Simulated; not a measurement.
## Cl on Ag(111): change of the work function

Wanted: Δφ(θ) for Cl/Ag(111), starting from the fcc site.

Method: plane-wave DFT, PBE, built-in PAW.

## 1. The starting structure

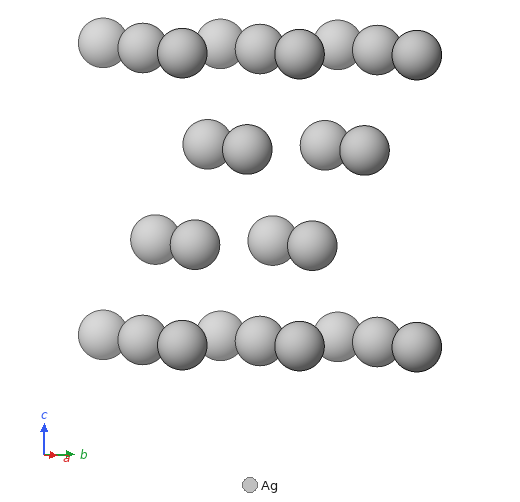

The starting structure, seen from the side, with the c axis up (silver light grey). 2×2×1 cells are drawn. Some periodic images of atoms are drawn too.

The cell holds 4 atoms: 4 Ag. Cell: a = 2.892 Å, b = 2.892 Å, c = 25.084 Å, α = 90.0°, β = 90.0°, γ = 60.0°. Vacuum lies along c.

## 2. The clean slab

The bare slab comes first, as the zero from which every change is counted. The two lowest layers are held at bulk places and the upper ones relax. The dipole correction removes the false field that a one-sided slab makes across the periodic vacuum, so each face gets a flat vacuum level of its own.

The input, input.yaml:

```yaml
crystal:
  lattice:
    - [2.8920667351, 0.0, 0.0]
    - [1.4460333675, 2.504603262, 0.0]
    - [0.0, 0.0, 25.084087803]
  atoms:
    - { symbol: Ag, position: [0.0, 0.0, 0.3587931947] }
    - { symbol: Ag, position: [0.3333333333, 0.3333333333, 0.4529310649] }
    - { symbol: Ag, position: [0.6666666667, 0.6666666667, 0.5470689351] }
    - { symbol: Ag, position: [0.0, 0.0, 0.6412068053] }
kpoints:
  mp_grid: { grid: [12, 12, 1] }
hamiltonian:
  xc: pbe
scf:
  occupations: { method: fermi_dirac, width: 0.1 }
  convergence: { dr2_threshold: 1.0e-08 }
efield:
  axis: 3
  dipole_correction: true
  ramp_position: 0.97
  ramp_width: 0.06
relax:
  f_tol: 0.02
  max_steps: 60
  constraints: [{ sites: [0, 1] }]
output:
  write_potential: true
  write_density: true
  volumetric_format: npy
```

Launch:

```
dft run input.yaml --threads 4 --pin off --max-ram 16384MiB --backend cpu --events-out ev --progress --plain --runs-dir out
```

Numbers of over 12 decimals in the logs are rounded to 6 here.

Log:

```text
Engine: dft, aarch64-unknown-linux-gnu
Pseudopotentials: kind: paw
Pseudopotential: Ag, paw, valence charge 19, recommended cutoff 420 eV (normal), Ag.paw
Functional definition: PBE
  parameter kappa = 0.804
  parameter beta = 0.066725
  exchange = pbe_x(kappa = kappa, mu = beta*pi^2/3)
  correlation = pbe_c(beta = beta)
Crystal: 4 atoms, lattice volume = 181.696 Å³
Basis set: ecut = 420 eV, 3551 PW (Γ), exchange–correlation on 40×40×360 points (8 copies of the dense FFT grid, shifted against one another)
Bands: 46, of which v1, the nominal top of the filled ones, is band 38 counted from 1 (37 counted from 0)
Symmetry: 6 space group operations
k-points: 19 of 144 (time reversal used)
Non-local potential: Ag, projectors of the file, l = 0: 3, l = 1: 2, l = 2: 2, l = 3: 1
PAW form: soft (Blöchl's): semilocal exchange-correlation on the pseudo side does not see the compensation charge
PAW one-centre angular grid: Ag, 590 points (default); XC on 64 Gauss nodes
Initial density: superposition of atomic densities (neutral atoms: chi_scale 0, normalization atom), corrected by the library's trained network
Initial wavefunctions: pseudopotential atomic-orbital guess
Functional: x = pbe(κ = 0.804, μ = 0.219515), c = pbe(β = 0.066725)
SCF iter   1: F=—  HF=-30361.536039 eV  |F-HF|=—  |Δ(HF+E_count)|=         —  Δρ=1.43e-3  dr2=2.13e-2  ethr=1.77e-3  p=0.000 e·Å  D=4.57e-14 V/Å  ΔV_dip=-0.00 eV  dr2_dipole=1.51e-9  V_vac-E_F(+/−)=4.39/4.39 eV  ⟨swp⟩=7.4  Hψ=3672  notcnv=0  defer=12
efield: sawtooth ramp at fractional position 0.9700 (set: `efield.ramp_position`, or a place that a band, a saddle search or an elastic batch's reference lends), width 0.0600; the density the first Hamiltonian is built on has a dipole p = 0.000 e·Å; the dipole correction subtracts the counter field D = 4.57e-14 V/Å, which shifts the + side's vacuum level by -0.00 eV against the − side's; the planar-averaged density in the ramp window peaks in size at 3.3e-6 e/Å³
preconditioner: auto → LDOS  [metal: Δε(μ)=0.132 eV  Ē_g=9.346 eV  σ=0.100 eV  W_gap=0.32  n_scr=18 (ndim 8)  ℏωp=18.3 eV  f_vac=0.583  D(μ)=0.82/eV (n_scr^D=6)  β→1.0]
SCF iter   2: F=—  HF=-30361.540494 eV  |F-HF|=—  |Δ(HF+E_count)|=   4.46e-3  Δρ=1.71e-3  dr2=1.09e-2  ethr=2.80e-5  p=-0.000 e·Å  D=-9.70e-6 V/Å  ΔV_dip=0.00 eV  dr2_dipole=2.60e-10  V_vac-E_F(+/−)=4.43/4.43 eV  ⟨swp⟩=2.2  Hψ=1740  notcnv=0  defer=25
SCF iter   3: F=—  HF=-30361.538916 eV  |F-HF|=—  |Δ(HF+E_count)|=   1.58e-3  Δρ=5.15e-4  dr2=3.95e-4  ethr=1.43e-5  p=-0.000 e·Å  D=-2.40e-6 V/Å  ΔV_dip=0.00 eV  dr2_dipole=6.36e-10  V_vac-E_F(+/−)=4.45/4.45 eV  ⟨swp⟩=2.0  Hψ=1312  notcnv=0  defer=25
SCF iter   4: F=—  HF=-30361.538833 eV  |F-HF|=—  |Δ(HF+E_count)|=   8.26e-5  Δρ=7.08e-5  dr2=1.22e-5  ethr=5.20e-7  p=-0.000 e·Å  D=-1.66e-6 V/Å  ΔV_dip=0.00 eV  dr2_dipole=2.09e-10  V_vac-E_F(+/−)=4.45/4.45 eV  ⟨swp⟩=3.2  Hψ=1672  notcnv=0  defer=25
SCF iter   5: F=—  HF=-30361.538818 eV  |F-HF|=—  |Δ(HF+E_count)|=   1.50e-5  Δρ=2.65e-5  dr2=1.77e-6  ethr=1.60e-8  p=-0.000 e·Å  D=-4.26e-8 V/Å  ΔV_dip=0.00 eV  dr2_dipole=2.43e-12  V_vac-E_F(+/−)=4.45/4.45 eV  ⟨swp⟩=2.6  Hψ=1527  notcnv=0  defer=25
SCF iter   6: F=—  HF=-30361.538866 eV  |F-HF|=—  |Δ(HF+E_count)|=   4.84e-5  Δρ=9.20e-6  dr2=1.40e-7  ethr=2.33e-9  p=0.000 e·Å  D=9.11e-8 V/Å  ΔV_dip=-0.00 eV  dr2_dipole=3.10e-13  V_vac-E_F(+/−)=4.46/4.46 eV  ⟨swp⟩=2.1  Hψ=1220  notcnv=0  defer=25
SCF iter   7: F=—  HF=-30361.538866 eV  |F-HF|=—  |Δ(HF+E_count)|=   3.56e-8  Δρ=3.14e-6  dr2=2.09e-8  ethr=1.84e-10  p=0.000 e·Å  D=3.63e-8 V/Å  ΔV_dip=-0.00 eV  dr2_dipole=4.86e-13  V_vac-E_F(+/−)=4.46/4.46 eV  ⟨swp⟩=2.4  Hψ=1593  notcnv=0  defer=25
SCF iter   8: F=-30361.538866 eV  HF=-30361.538866 eV  |F-HF|=2.70e-9  |Δ(HF+E_count)|=   5.37e-9  Δρ=6.78e-7  dr2=5.63e-10  ethr=1.32e-11  p=-0.000 e·Å  D=-3.59e-9 V/Å  ΔV_dip=0.00 eV  dr2_dipole=3.26e-14  V_vac-E_F(+/−)=4.46/4.46 eV  ⟨swp⟩=8.7  Hψ=5215  notcnv=0
SCF 1 converged in 8 iterations: F = -30361.538866 eV  dr2 = 5.63e-10
  greatest PAW one-centre occupation: 1.000 electrons in one spin orbital (limit 2), on the Ag atom at site 1 (counted from 0), in its partial waves of l = 0
relax step   1: F+E_penalty+E_count = -30361.53886649 eV  Δ(F+E_penalty+E_count) = +0.000e0 eV  max|allowed force component| = 1.394e-1 eV/Å  Δτ_max = 0.0000 Å  (8 SCF iters, accepted)
Initial density: handed on by an earlier stage of this run
Initial wavefunctions: those handed on with the density
iter 1 solved again at ethr=1.65e-5 eV; its pass at ethr=3.10e-3 eV (dr2=1.25e-2 eV) is discarded
SCF iter   1: F=—  HF=-30361.545693 eV  |F-HF|=—  |Δ(HF+E_count)|=         —  Δρ=2.56e-3  dr2=1.12e-2  ethr=1.65e-5  p=-0.000 e·Å  D=-2.39e-8 V/Å  ΔV_dip=0.00 eV  dr2_dipole=8.08e-5  V_vac-E_F(+/−)=4.45/4.45 eV  ⟨swp⟩=2.0  Hψ=3443  notcnv=0  defer=33
efield: sawtooth ramp at fractional position 0.9700 (set: `efield.ramp_position`, or a place that a band, a saddle search or an elastic batch's reference lends), width 0.0600; the density the first Hamiltonian is built on has a dipole p = -0.000 e·Å; the dipole correction subtracts the counter field D = -2.39e-8 V/Å, which shifts the + side's vacuum level by +0.00 eV against the − side's; the planar-averaged density in the ramp window peaks in size at 6.5e-7 e/Å³
preconditioner: auto → LDOS  [metal: Δε(μ)=0.209 eV  Ē_g=9.267 eV  σ=0.100 eV  W_gap=0.48  n_scr=18 (ndim 8)  ℏωp=18.3 eV  f_vac=0.579  D(μ)=0.92/eV (n_scr^D=6)  β→1.0]
SCF iter   2: F=—  HF=-30361.545710 eV  |F-HF|=—  |Δ(HF+E_count)|=   1.70e-5  Δρ=2.20e-3  dr2=1.62e-2  ethr=1.47e-5  p=0.001 e·Å  D=1.26e-3 V/Å  ΔV_dip=-0.03 eV  dr2_dipole=1.53e-3  V_vac-E_F(+/−)=4.40/4.43 eV  ⟨swp⟩=2.1  Hψ=1485  notcnv=0  defer=33
SCF iter   3: F=—  HF=-30361.542220 eV  |F-HF|=—  |Δ(HF+E_count)|=   3.49e-3  Δρ=4.16e-4  dr2=3.20e-4  ethr=1.47e-5  p=-0.002 e·Å  D=-1.87e-3 V/Å  ΔV_dip=0.05 eV  dr2_dipole=4.02e-5  V_vac-E_F(+/−)=4.49/4.44 eV  ⟨swp⟩=2.0  Hψ=1399  notcnv=0  defer=33
SCF iter   4: F=—  HF=-30361.542196 eV  |F-HF|=—  |Δ(HF+E_count)|=   2.40e-5  Δρ=2.30e-4  dr2=1.11e-4  ethr=4.21e-7  p=-0.001 e·Å  D=-1.01e-3 V/Å  ΔV_dip=0.03 eV  dr2_dipole=2.24e-7  V_vac-E_F(+/−)=4.47/4.44 eV  ⟨swp⟩=2.2  Hψ=1528  notcnv=0  defer=33
SCF iter   5: F=—  HF=-30361.542168 eV  |F-HF|=—  |Δ(HF+E_count)|=   2.84e-5  Δρ=3.25e-5  dr2=3.43e-6  ethr=1.46e-7  p=-0.001 e·Å  D=-1.14e-3 V/Å  ΔV_dip=0.03 eV  dr2_dipole=7.57e-7  V_vac-E_F(+/−)=4.47/4.44 eV  ⟨swp⟩=2.0  Hψ=1327  notcnv=0  defer=33
SCF iter   6: F=—  HF=-30361.542212 eV  |F-HF|=—  |Δ(HF+E_count)|=   4.44e-5  Δρ=1.26e-5  dr2=3.00e-7  ethr=4.51e-9  p=-0.001 e·Å  D=-1.17e-3 V/Å  ΔV_dip=0.03 eV  dr2_dipole=8.95e-9  V_vac-E_F(+/−)=4.47/4.44 eV  ⟨swp⟩=2.0  Hψ=1297  notcnv=0  defer=33
SCF iter   7: F=—  HF=-30361.542212 eV  |F-HF|=—  |Δ(HF+E_count)|=   9.42e-8  Δρ=3.85e-6  dr2=3.53e-8  ethr=3.94e-10  p=-0.001 e·Å  D=-1.17e-3 V/Å  ΔV_dip=0.03 eV  dr2_dipole=3.57e-12  V_vac-E_F(+/−)=4.47/4.44 eV  ⟨swp⟩=2.0  Hψ=1501  notcnv=0  defer=33
SCF iter   8: F=-30361.542212 eV  HF=-30361.542212 eV  |F-HF|=3.05e-9  |Δ(HF+E_count)|=   2.53e-8  Δρ=8.96e-7  dr2=1.20e-9  ethr=1.32e-11  p=-0.001 e·Å  D=-1.16e-3 V/Å  ΔV_dip=0.03 eV  dr2_dipole=2.29e-11  V_vac-E_F(+/−)=4.47/4.44 eV  ⟨swp⟩=9.0  Hψ=5321  notcnv=0
SCF 2 converged in 8 iterations: F = -30361.542212 eV  dr2 = 1.20e-9
relax step   2: F+E_penalty+E_count = -30361.54221216 eV  Δ(F+E_penalty+E_count) = -3.346e-3 eV  max|allowed force component| = 5.879e-2 eV/Å  Δτ_max = 0.1208 Å  (8 SCF iters, accepted)
SCF iter   1: F=—  HF=-30361.543977 eV  |F-HF|=—  |Δ(HF+E_count)|=         —  Δρ=9.71e-4  dr2=1.77e-3  ethr=2.01e-5  p=-0.001 e·Å  D=-1.16e-3 V/Å  ΔV_dip=0.03 eV  dr2_dipole=5.25e-5  V_vac-E_F(+/−)=4.48/4.45 eV  ⟨swp⟩=3.8  Hψ=2048  notcnv=0  defer=33
efield: sawtooth ramp at fractional position 0.9700 (set: `efield.ramp_position`, or a place that a band, a saddle search or an elastic batch's reference lends), width 0.0600; the density the first Hamiltonian is built on has a dipole p = -0.001 e·Å; the dipole correction subtracts the counter field D = -1.16e-3 V/Å, which shifts the + side's vacuum level by +0.03 eV against the − side's; the planar-averaged density in the ramp window peaks in size at 7.8e-7 e/Å³
preconditioner: auto → LDOS  [metal: Δε(μ)=0.206 eV  Ē_g=9.288 eV  σ=0.100 eV  W_gap=0.47  n_scr=18 (ndim 8)  ℏωp=18.3 eV  f_vac=0.581  D(μ)=0.89/eV (n_scr^D=6)  β→1.0]
SCF iter   2: F=—  HF=-30361.544031 eV  |F-HF|=—  |Δ(HF+E_count)|=   5.33e-5  Δρ=9.28e-4  dr2=2.53e-3  ethr=2.33e-6  p=-0.002 e·Å  D=-1.70e-3 V/Å  ΔV_dip=0.04 eV  dr2_dipole=3.84e-5  V_vac-E_F(+/−)=4.50/4.46 eV  ⟨swp⟩=2.7  Hψ=1897  notcnv=0  defer=33
SCF iter   3: F=—  HF=-30361.543457 eV  |F-HF|=—  |Δ(HF+E_count)|=   5.73e-4  Δρ=1.90e-4  dr2=6.10e-5  ethr=2.33e-6  p=-0.001 e·Å  D=-6.14e-4 V/Å  ΔV_dip=0.02 eV  dr2_dipole=4.87e-6  V_vac-E_F(+/−)=4.47/4.45 eV  ⟨swp⟩=2.0  Hψ=1396  notcnv=0  defer=33
SCF iter   4: F=—  HF=-30361.543444 eV  |F-HF|=—  |Δ(HF+E_count)|=   1.35e-5  Δρ=8.92e-5  dr2=1.40e-5  ethr=8.03e-8  p=-0.001 e·Å  D=-8.67e-4 V/Å  ΔV_dip=0.02 eV  dr2_dipole=8.57e-9  V_vac-E_F(+/−)=4.47/4.45 eV  ⟨swp⟩=2.5  Hψ=1546  notcnv=0  defer=33
SCF iter   5: F=—  HF=-30361.543441 eV  |F-HF|=—  |Δ(HF+E_count)|=   2.96e-6  Δρ=1.46e-5  dr2=9.74e-7  ethr=1.84e-8  p=-0.001 e·Å  D=-8.27e-4 V/Å  ΔV_dip=0.02 eV  dr2_dipole=2.55e-7  V_vac-E_F(+/−)=4.47/4.45 eV  ⟨swp⟩=2.0  Hψ=1332  notcnv=0  defer=33
SCF iter   6: F=—  HF=-30361.543462 eV  |F-HF|=—  |Δ(HF+E_count)|=   2.13e-5  Δρ=4.76e-6  dr2=6.36e-8  ethr=1.28e-9  p=-0.001 e·Å  D=-8.00e-4 V/Å  ΔV_dip=0.02 eV  dr2_dipole=9.83e-9  V_vac-E_F(+/−)=4.47/4.45 eV  ⟨swp⟩=2.0  Hψ=1200  notcnv=0  defer=33
SCF iter   7: F=—  HF=-30361.543462 eV  |F-HF|=—  |Δ(HF+E_count)|=   2.79e-8  Δρ=1.89e-6  dr2=1.05e-8  ethr=1.32e-11  p=-0.001 e·Å  D=-7.97e-4 V/Å  ΔV_dip=0.02 eV  dr2_dipole=1.56e-11  V_vac-E_F(+/−)=4.47/4.45 eV  ⟨swp⟩=9.1  Hψ=5612  notcnv=0
SCF iter   8: F=-30361.543462 eV  HF=-30361.543462 eV  |F-HF|=1.14e-9  |Δ(HF+E_count)|=   4.16e-9  Δρ=4.66e-7  dr2=2.72e-10  ethr=1.32e-11  p=-0.001 e·Å  D=-7.96e-4 V/Å  ΔV_dip=0.02 eV  dr2_dipole=1.28e-13  V_vac-E_F(+/−)=4.47/4.45 eV  ⟨swp⟩=8.2  Hψ=5047  notcnv=0
SCF 3 converged in 8 iterations: F = -30361.543462 eV  dr2 = 2.72e-10
relax step   3: F+E_penalty+E_count = -30361.54346218 eV  Δ(F+E_penalty+E_count) = -1.250e-3 eV  max|allowed force component| = 3.526e-3 eV/Å  Δτ_max = 0.0437 Å  (8 SCF iters, accepted)
NSCF: frozen V_eff on 19 k-points
the band table was solved once a step of the walk had ended and its energy, with any forces and stress, was formed, with the checks that follow a solve (4634 applications of the Hamiltonian). They found nothing against the state; the energy, forces and stress were not computed again (output.eigenvalues in the input reference)
SCF converged after 8 iterations
Free energy (F): -30361.543462 eV
Harris-Foulkes:  -30361.543462 eV  (|F-HF|=1.14e-9)
Internal energy: -30361.511446 eV  (E = F + TS)
E sigma→0 (E₀):  -30361.527454 eV
Entropy (-TS):   -0.032016 eV (-8.004 meV/atom)
Fermi energy:    3.774940 eV
Dipole field:    D = -0.000797 V/Å  (p = -0.000800 e·Å, saw-weighted, corrected)
Work function:   Φ+ = 4.4694 eV   Φ− = 4.4494 eV
Levels:          The Fermi level and band energies are counted from a zero that moves with the ramp; work functions are not
--- Per-component energies (eV) ---
  E_band       = -1960.547772
  E_kinetic    = 2109.099074
  E_local      = -128020.276721  (includes V_loc(G=0)·N_el)
  E_nonlocal   = 320.756909
  E_hartree    = 63107.808712
  E_xc         = -738.272181
  E_vxc        = -937.843934  (∫ρ·V_xc dr)
  E_paw        = -15609.056264  (= ΣΔE_a)
  E_vpaw       = -1647.903651  (= ΣTr[D̂ρ^β])
  E_aug_tail   = 0.001306  (compensation charges beyond the density's cutoff)
  E_efield     = 0.000000  (sawtooth field / dipole correction)
  E_vefield    = 0.001582  (∫n·V_field dr)
  E_ewald      = 48468.427718
  E_smearing   = -0.032016  (= −TS)
  E_closure    = -0.000000  (closes the sum)
  Σ components = -30361.543462   (vs F -30361.543462, Δ=0.00e0)
--- Forces (eV/Å), atoms counted from 1 ---
  atom   1  Ag    -0.00000000     0.00000000    -0.13252267
  atom   2  Ag     0.00000000    -0.00000000     0.12981901
  atom   3  Ag    -0.00000000    -0.00000000     0.00352623
  atom   4  Ag    -0.00000000     0.00000000    -0.00082127
  max |Σ_I F_I| component: 1.31e-6 eV/Å
--- Band table (eV; the first three rows and the last of 19) ---
  k-point 0: bands = [... 34 lower, 0.3804, 0.4880, 0.4880, 0.7234, 0.7234, 2.7357, 3.9494, 7.7601, ... 4 higher]
  k-point 1: bands = [... 34 lower, 0.3192, 0.4035, 0.4876, 0.7293, 1.0045, 3.0032, 4.3438, 7.8970, ... 4 higher]
  k-point 2: bands = [... 34 lower, 0.1786, 0.4121, 0.4831, 0.7430, 1.5725, 3.6517, 5.3129, 8.3086, ... 4 higher]
  k-point 18: bands = [... 34 lower, 0.6631, 0.6714, 7.1502, 7.3285, 7.3357, 8.0731, 8.0825, 8.4313, ... 4 higher]
--- Relaxed structure (3 steps of the walk, 3 accepted, 0 SCFs on fresh bases) ---
  F+E_penalty+E_count = -30361.54346218 eV   max|allowed force component| = 3.526e-3 eV/Å
  atoms:
    - { symbol: Ag, position: [0.0, 0.0, 0.3587931947] }
    - { symbol: Ag, position: [0.333333, 0.333333, 0.452931] }
    - { symbol: Ag, position: [0.666667, 0.666667, 0.548158] }
    - { symbol: Ag, position: [2.5445411143007138e-18, -1.1400014308197316e-18, 0.644283] }
```

Elapsed: 12 s, on 4 threads of Arm Neoverse V1, shared host; peak memory 0.51 GiB.

Relaxation path:

| step | energy less that of the first step (eV) | largest force component (eV/Å) |
| --- | --- | --- |
| 1 | 0.0000 | 0.1394 |
| 2 | -0.0033 | 0.0588 |
| 3 | -0.0046 | 0.0035 |

Forces are held to the 6 operations that the run works with; a distortion that breaks them can't arise in this run.

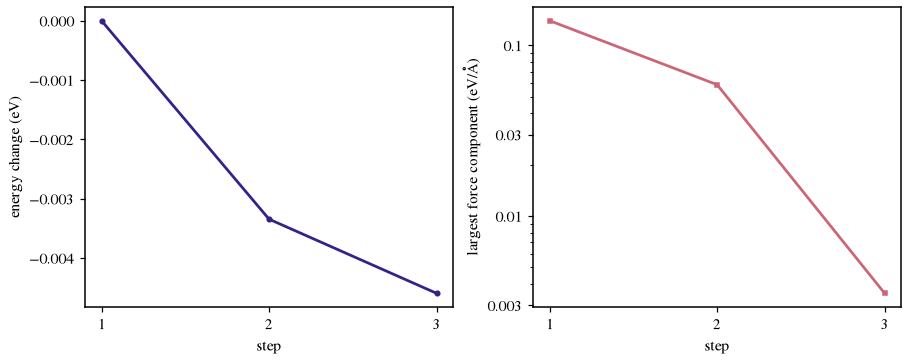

Energy and largest force along the relaxation.

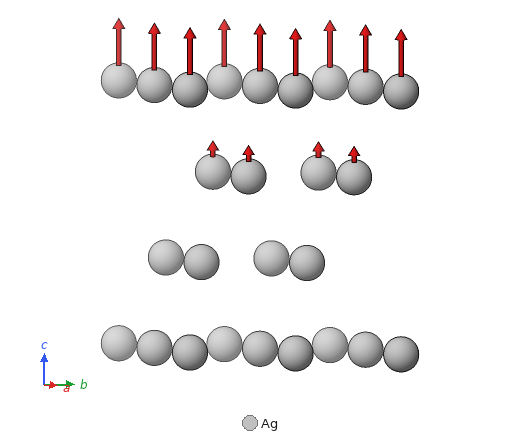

Displacements in the relaxation, exaggerated; the longest in the cell stands for 0.08 Å. 2×2×1 cells are drawn. Some periodic images of atoms are drawn too.

The atoms that moved most (Å):

| atom | dx | dy | dz | length |
| --- | --- | --- | --- | --- |
| Ag4 | 0.000 | 0.000 | 0.077 | 0.077 |
| Ag3 | 0.000 | 0.000 | 0.027 | 0.027 |

Final coordinates:

```cif
data_structure
_symmetry_space_group_name_H-M 'P 1'
_symmetry_Int_Tables_number 1
_cell_length_a 2.8921
_cell_length_b 2.8921
_cell_length_c 25.0841
_cell_angle_alpha 90.000
_cell_angle_beta 90.000
_cell_angle_gamma 60.000
_cell_volume 181.70
loop_
_atom_site_label
_atom_site_type_symbol
_atom_site_fract_x
_atom_site_fract_y
_atom_site_fract_z
_atom_site_occupancy
Ag1 Ag 0.00000 0.00000 0.35879 1
Ag2 Ag 0.33333 0.33333 0.45293 1
Ag3 Ag 0.66667 0.66667 0.54816 1
Ag4 Ag 0.00000 0.00000 0.64428 1
```

Numbers from this step:

```yaml
energy_at_zero_smearing: -30361.5275 eV
work_function_upper_face: 4.469 eV
dipole_along_the_normal: -8.00e-4 e·Å
```

Running mean over 2.361 Å of the planar mean; the ramp of the sawtooth is left out. Electron's electrostatic potential energy less the Fermi level against z:

| z (Å) | electron's electrostatic potential energy less the Fermi level (eV) |
| --- | --- |
| 4 | 4.45 |
| 5 | 4.44 |
| 6 | 4.38 |
| 7 | 3.48 |
| 8 | -2.25 |
| 9 | -5.85 |
| 10 | -6.03 |
| 11 | -6.05 |
| 12 | -5.92 |
| 13 | -5.89 |
| 14 | -5.97 |
| 15 | -5.68 |
| 16 | -5.86 |
| 17 | -3.28 |
| 18 | 2.97 |
| 19 | 4.36 |
| 20 | 4.46 |
| 21 | 4.47 |
| 22 | 4.47 |

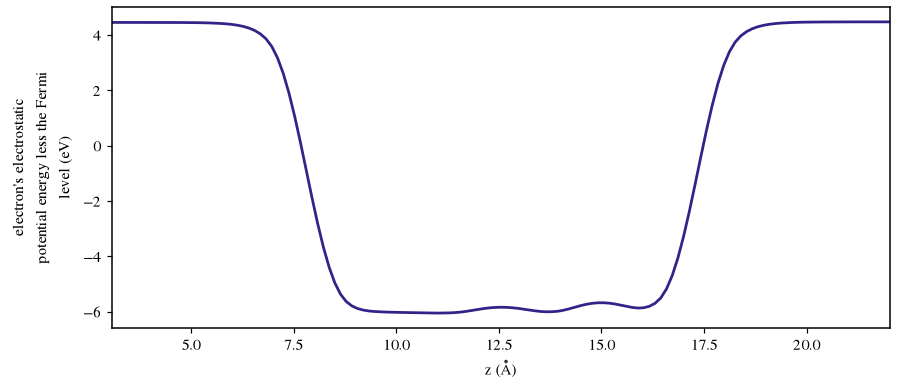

Electron's electrostatic potential energy less the Fermi level, plotted against z.

The relaxation took 3 steps and lowered the energy by 0.0046 eV; the largest force on the free atoms ends at 0.0035 eV/Å.

The work function of the upper face is 4.47 eV.

(Part 1 of 4 ends here.)

[Logs are printed without paths, hosts, clocks, repeated set-up lines and the standing remarks that a program may print on its own settings, such as how far it seeks lower states.]

[Hosts, paths, dates, database ids (printed as entryN), source tags and the programs' standing remarks are cut or masked in the printed files.]

[Maps of the electrostatic potential energy from the program leave out the sawtooth potential of an applied field or a dipole correction, so their vacuum need not be flat; planar profiles and work functions include it.]
